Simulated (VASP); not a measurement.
# Nb(111): what the settings do to the work function, part 6 of 6

Aim: find which settings matter for a slab model of Nb(111), and what they cost.

VASP 6.6.1, plane waves and PAW; the level of theory is named at each step.

So far, highest filled level below the vacuum (eV): step 2 (the base run, PBE) 3.37; step 12 (a lower cutoff, ENCUT 280, PBE) 3.37; step 13 (another smearing width, SIGMA 0.02, PBE) 3.37; step 14 (another smearing width, SIGMA 0.4, PBE) 3.41; step 16 (another level, functional LDA, disp none) 3.65.

## (20) Another level, functional r2SCAN, disp none

This step: r2SCAN; plane waves and PAW (Nb_pv) (VASP 6.6.1).

INCAR

```
SYSTEM = Nb
PREC = Normal
ENCUT = 350
EDIFF = 1E-06
NELM = 120
ISMEAR = 1
SIGMA = 0.1
LREAL = .FALSE.
ALGO = Normal
METAGGA = R2SCAN
LASPH = .TRUE.
NBANDS = 75
LORBIT = 11
LWAVE = .FALSE.
LCHARG = .FALSE.
KPAR = 4
IDIPOL = 3
LDIPOL = .TRUE.
DIPOL = 0.5 0.5 0.5
LVHAR = .TRUE.
LVACPOTAV = .TRUE.
```

POSCAR

```
Nb
1.0
    4.6669047558      0.0000000000      0.0000000000
    2.3334523779      4.0416580756      0.0000000000
    0.0000000000      0.0000000000     27.5262794416
Nb
11
Direct
    0.6666666667      0.6666666667      0.3269602788
    0.0000000000      0.0000000000      0.3615682230
    0.3333333333      0.3333333333      0.3961761673
    0.6666666667      0.6666666667      0.4307841115
    0.0000000000      0.0000000000      0.4653920558
    0.3333333333      0.3333333333      0.5000000000
    0.6666666667      0.6666666667      0.5346079442
    0.0000000000      0.0000000000      0.5692158885
    0.3333333333      0.3333333333      0.6038238327
    0.6666666667      0.6666666667      0.6384317770
    0.0000000000      0.0000000000      0.6730397212
```

KPOINTS

```
Automatic mesh
0
Gamma
6 6 1
0 0 0
```

PAW data sets: Nb_pv (PBE family, release 64).

Run with:

```sh
$ mpirun -np 4 vasp_std
```

The program printed:

```text
[banner, memory and clock lines left out]
running    4 mpi-ranks, on    1 nodes
[...]
[... a notice as in an earlier step ...]

 LDA part: xc-table for (None), standard interpolation
 POSCAR, INCAR and KPOINTS ok, starting setup
[...]
entering main loop
       N       E                     dE             d eps       ncg     rms          rms(c)
DAV:   1     0.103513871147E+04    0.10351E+04   -0.54040E+04  1386   0.112E+03
DAV:   2    -0.207131610498E+03   -0.12423E+04   -0.12029E+04  1153   0.629E+02
DAV:   3    -0.301406538993E+03   -0.94275E+02   -0.89284E+02  1628   0.144E+02
DAV:   4    -0.308539635973E+03   -0.71331E+01   -0.69055E+01  1556   0.403E+01
[...]
DAV:  33    -0.265386812835E+03   -0.36901E-05   -0.46039E-06   988   0.125E-02    0.179E-03
DAV:  34    -0.265386814400E+03   -0.15654E-05   -0.19512E-06   892   0.791E-03    0.386E-03
DAV:  35    -0.265386813429E+03    0.97099E-06   -0.70992E-07   812   0.604E-03
 [... a notice as in an earlier step ...]

   1 F= -.26538681E+03 E0= -.26538712E+03  d E =0.920707E-03
```

It took 2.1 min on 4 MPI ranks of Intel Xeon 6975P-C (Granite Rapids), shared host; peak memory 1.3 GiB; 8.4 min of CPU time.

From OUTCAR (step 20):

```text
  Total       -6.5697643     -6.5697643     -7.0919114     -0.0000000     -0.0000000      0.0000000
  in kB      -20.2732954    -20.2732954    -21.8845620     -0.0000000     -0.0000000      0.0000000
  external PRESSURE =     -20.8103843 kB  Pullay stress =       0.0000000 kB

 POSITION                                       TOTAL-FORCE (eV/Angst)
 -----------------------------------------------------------------------------------
      4.66690      2.69444      9.00000        -0.000000      0.000000      1.620271
      0.00000      0.00000      9.95263        -0.000000     -0.000000      0.103090
      2.33345      1.34722     10.90526        -0.000000     -0.000000     -1.169600
      4.66690      2.69444     11.85788        -0.000000      0.000000     -0.492224
      0.00000      0.00000     12.81051         0.000000     -0.000000     -0.413659
      2.33345      1.34722     13.76314        -0.000000      0.000000      0.000000
      4.66690      2.69444     14.71577        -0.000000      0.000000      0.413659
      0.00000      0.00000     15.66840         0.000000     -0.000000      0.492224
      2.33345      1.34722     16.62102         0.000000      0.000000      1.169600
      4.66690      2.69444     17.57365         0.000000      0.000000     -0.103090
      0.00000      0.00000     18.52628        -0.000000     -0.000000     -1.620271
 -----------------------------------------------------------------------------------
    total drift:                               -0.000000     -0.000000     -0.000000

  FREE ENERGIE OF THE ION-ELECTRON SYSTEM (eV)
  ---------------------------------------------------
  free  energy   TOTEN  =      -265.3868134291 eV

  energy  without entropy=     -265.3877341359  energy(sigma->0) =     -265.38712033

[... 2 parts as in an earlier step ...]

[... 1 further part left out ...]
[key lines of the parts left out:]
E-fermi :  -0.0863
```

Against the base run its depth below the vacuum changes by -0.04 eV.

## (21) Side by side

Times are for 4 MPI ranks of Intel Xeon 6975P-C (Granite Rapids), shared host. The runs compared:

| no. | functional | highest filled level below the vacuum (eV) | time | memory (GiB) |
| --- | --- | --- | --- | --- |
| 1 | LDA | 3.647 | 46 s | 1.1 |
| 2 | PBEsol | 3.442 | 51 s | 1.2 |
| 3 | RPBE | 3.212 | 58 s | 1.2 |
| 4 | optB88-vdW | 3.648 | 7.8 min | 2.8 |
| 5 | r2SCAN | 3.328 | 2.1 min | 1.3 |

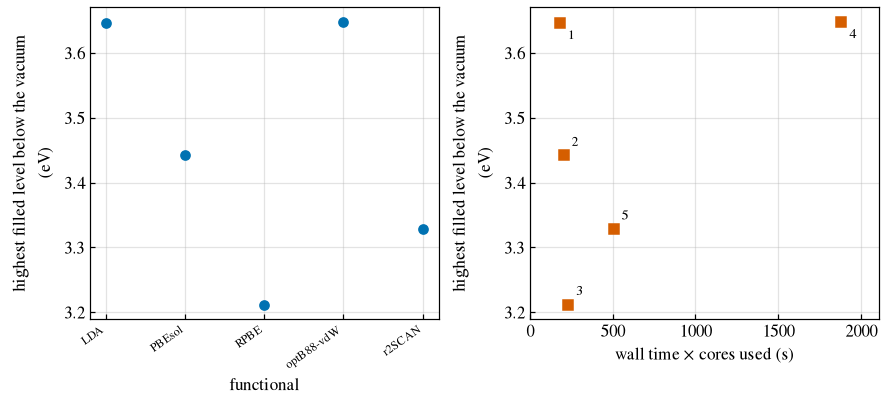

The series as plots; the last panel sets the first result against cost, with the runs numbered as in the table.

## (22) All runs together

This step: slab, study of settings, base PBE; plane waves and PAW (VASP 6.6.1).

Derived from the runs above.

This step gave:

```yaml
highest_filled_level_below_the_vacuum: 3.366 eV
```

Energies of other functionals are not comparable and are left out. All runs:

| change from the base run | level below the vacuum (eV) | shift (eV) | energy change (meV/atom) | core seconds |
| --- | --- | --- | --- | --- |
| base | 3.366 | 0 | 0 | 232 |
| mesh 3 x 3 | 3.205 | -0.161 | -7.5 | 84 |
| mesh 3 x 3 | 3.205 | -0.161 | -7.5 | 92 |
| mesh 9 x 9 | 3.394 | 0.028 | -2.4 | 308 |
| vacuum 5 A | - | - | -7.4 | 77.6 |
| vacuum 8 A | - | - | 0.1 | 104 |
| vacuum 24 A | 3.365 | -0.001 | 0 | 284 |
| cutoff 210 eV | 3.352 | -0.014 | 19.6 | 108 |
| cutoff 280 eV | 3.366 | 0 | 11.8 | 164 |
| smearing 0.02 eV | 3.368 | 0.002 | -0.4 | 228 |
| smearing 0.4 eV | 3.406 | 0.04 | 0.2 | 216 |
| LDA | 3.647 | 0.281 | - | 184 |
| PBEsol | 3.442 | 0.076 | - | 204 |
| RPBE | 3.212 | -0.154 | - | 232 |
| optB88-vdW | 3.648 | 0.282 | - | 1880 |
| r2SCAN | 3.328 | -0.038 | - | 508 |

## (23) What came out

```json
{
 "highest filled level below the vacuum": "3.37 eV"
}
```

What this shows: The base run puts the highest filled level 3.37 eV below the vacuum at the upper face. Among the meshes tried the largest shift is -0.16 eV (mesh 3 x 3, at 0.36 times the cost). The vacuum widths shift it by about 0.01 eV or less. Among the lower cutoffs the largest shift is -0.01 eV (cutoff 210 eV, at 0.47 times the cost). Among the smearing widths the largest shift is 0.04 eV (smearing 0.4 eV, at 0.93 times the cost). With vacuum 5 A and vacuum 8 A no flat vacuum forms, so no level is given there, and the line on vacuum widths holds for the others alone. The functionals span 0.44 eV, from RPBE to optB88-vdW. The program warns that it found no field-free region at its default tolerance, also in runs whose level could not be checked against a flat part of the potential; that adds doubt to those levels. The thickness of the slab was not varied, and the small cell can't reconstruct. Costs come from a shared host, and the base run also writes a finer density of states, so small ratios mean little. All runs hold the atoms as cut and share one family of PAW data sets, so relaxation and each functional's own lattice are left out. LASPH is on in the runs with optB88-vdW and r2SCAN and off in those with LDA, PBE, PBEsol and RPBE, so these rows differ in more than the functional.

[Lines on the potential files, build, host, timing and source positions are cut from VASP's logs without a mark.]

[Logs are printed without paths, hosts, clocks, repeated set-up lines and the standing remarks that a program may print on its own settings, such as how far it seeks lower states.]

[Hosts, paths, dates, database ids (printed as entryN), source tags and the programs' standing remarks are cut or masked in the printed files.]

[Runs that stopped without an error message from VASP are left out.]

[In band tables of VASP the shares of atoms and orbitals are scaled to a sum of 1 inside the atoms' spheres.]
